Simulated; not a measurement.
# Vibrational modes of HgSe

HgSe (space group P6₃/mmc, No. 194); a = 3.964 Å and c = 6.842 Å. Drawn are three of the zone-centre modes. The arrows give direction and relative size of each atom's displacement. Modes computed with PBEsol by linear response (a plane-wave cutoff of 420 eV and 12 × 12 × 6 k-points), at the computed lattice constants.

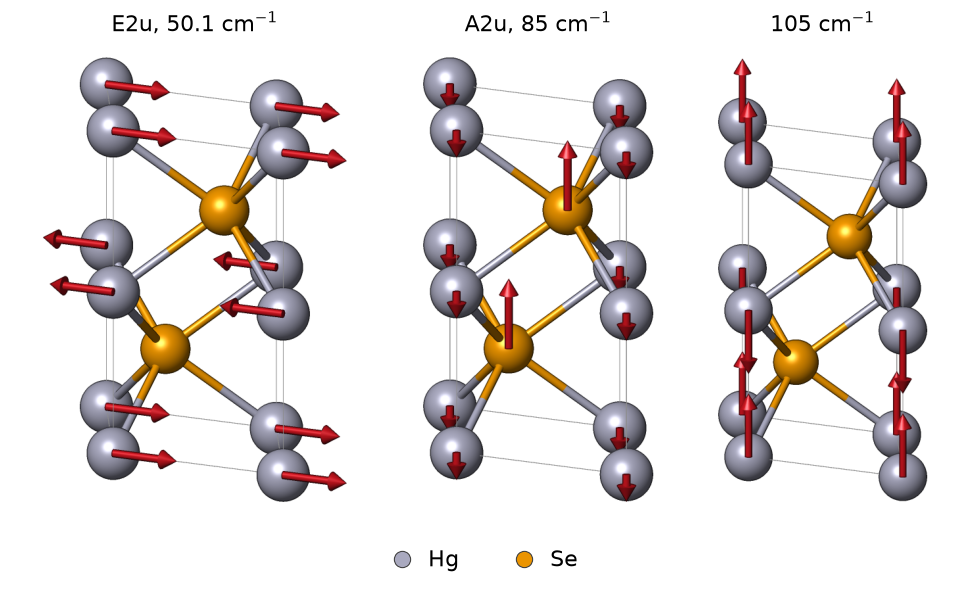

- The E2u mode at 50.1 cm⁻¹ is twofold, so the motion can also point elsewhere; in it the Se atoms stay at rest and the Hg atoms move.
- The A2u mode at 85 cm⁻¹: Se has 72 % of the kinetic energy.
- The mode at 105 cm⁻¹: the Se atoms stay at rest and the Hg atoms move.

Away from the zone centre this structure has imaginary frequencies with PBEsol, so it isn't stable at this level.

This is a hypothetical crystal: its structure was drawn up for calculations, not measured.

Cost of the run (DFPT phonons, PBEsol, HgSe, 4 atoms, k-mesh 12×12×6, cutoff 420 eV): 2.1 min of wall time on 4 threads of Arm Neoverse V2, shared host.
